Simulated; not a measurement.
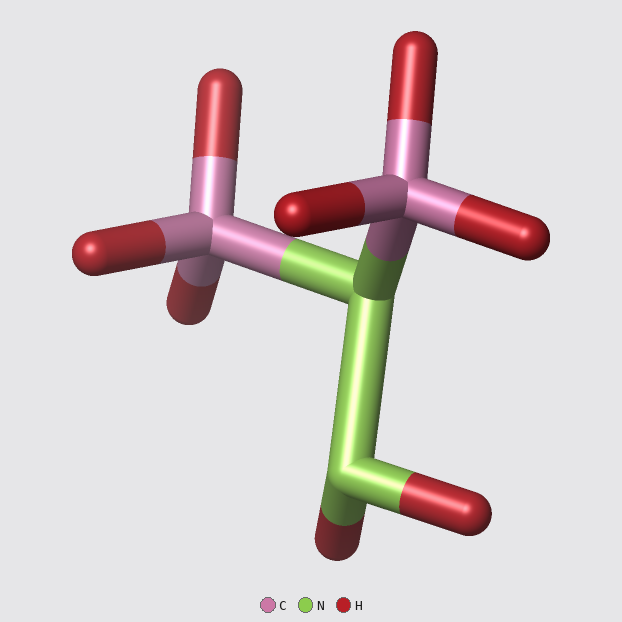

The structure as it stands in the input.

Input:

```yaml
crystal:
  periodic: [false, false, false]
  atoms:
    - {symbol: C, position_ang: [-0.549735, 1.025710, -0.590509]}
    - {symbol: N, position_ang: [0.254597, -0.152939, -0.366133]}
    - {symbol: C, position_ang: [0.946528, -0.057802, 0.898416]}
    - {symbol: N, position_ang: [-0.660837, -1.274505, -0.262170]}
    - {symbol: H, position_ang: [-1.057785, 0.949131, -1.555724]}
    - {symbol: H, position_ang: [-1.310944, 1.169464, 0.194082]}
    - {symbol: H, position_ang: [0.102915, 1.899618, -0.623933]}
    - {symbol: H, position_ang: [1.612004, 0.806739, 0.874532]}
    - {symbol: H, position_ang: [1.560146, -0.949539, 1.052666]}
    - {symbol: H, position_ang: [0.252735, 0.039773, 1.749724]}
    - {symbol: H, position_ang: [-1.083585, -1.358860, -1.183967]}
    - {symbol: H, position_ang: [-0.066028, -2.096789, -0.186964]}
basis:
  gaussian: {orbitals: def2-SVP}
hamiltonian: {xc: {name: r2SCAN}}
md: {timestep: 1 fs, n_steps: 50, ensemble: nve, temperature: 1500, initial_velocities: maxwell_boltzmann, seed: 13}
```

Command:

```sh
dft run in.yaml --threads 4 --pin off --events-out ev --progress --plain --max-ram 10444MiB
```

What the program printed (its end):

```
mean field -5175.15153628 eV, -190.1833111146 hartree, gradient 7.0e-6 eV, S^2 0.000000; 1 other end points of the search recorded, 0 dependent functions left out
the calculation of the forces begins
reference -5175.15154595 eV, -190.1833114698 hartree; 17, 17 occupied and 79, 79 virtual orbitals, 1124 factors
md step    50: t =    50.00 fs  T =   817.0 K  F+E_penalty+E_count = -5175.15153628 eV  E_kin = 1.056056 eV  conserved = -5174.09548051 eV  (46 SCF iters)
Total energy: -5175.15154595 eV, -190.1833114698 hartree
Atom 0 at    -0.523485     1.067351    -0.662469 Å, force    -2.600820    -0.727644    -1.230184 eV/Å
Atom 1 at     0.155527    -0.165848    -0.327743 Å, force     2.165636    -0.370895     2.092639 eV/Å
Atom 2 at     0.996902    -0.005274     0.967381 Å, force    -1.223219    -0.244130    -0.868205 eV/Å
Atom 3 at    -0.579022    -1.401754    -0.296656 Å, force     1.225130     2.178602     2.165800 eV/Å
Atom 4 at    -0.831771     1.193777    -1.834065 Å, force     0.253881    -0.862544     2.549113 eV/Å
Atom 5 at    -1.424068     1.128206     0.061748 Å, force     0.380587     0.479836    -1.245434 eV/Å
Atom 6 at     0.023672     1.993651    -0.534633 Å, force     0.938479     0.090418     0.556686 eV/Å
Atom 7 at     1.734180     0.793991     0.668282 Å, force    -0.340979    -0.719453     0.972427 eV/Å
Atom 8 at     1.424209    -0.969815     1.345978 Å, force     0.348950     0.358530    -1.345031 eV/Å
Atom 9 at     0.410320     0.186545     1.928419 Å, force    -0.027529     0.902559    -1.014706 eV/Å
Atom 10 at    -1.559419    -1.274718    -0.161415 Å, force    -1.294381     0.430238     0.282401 eV/Å
Atom 11 at    -0.440917    -1.766585    -1.172462 Å, force     0.174266    -1.515518    -2.915506 eV/Å
Dipole moment:    -0.185688     0.138493    -0.081745 e Å
```

The calculation finished and met its thresholds.

Time and hardware: the run behind this (12 atoms in its input) needed 56 s of wall time on 4 threads of Arm Neoverse V2. The host was shared with other jobs. The program was a development build.
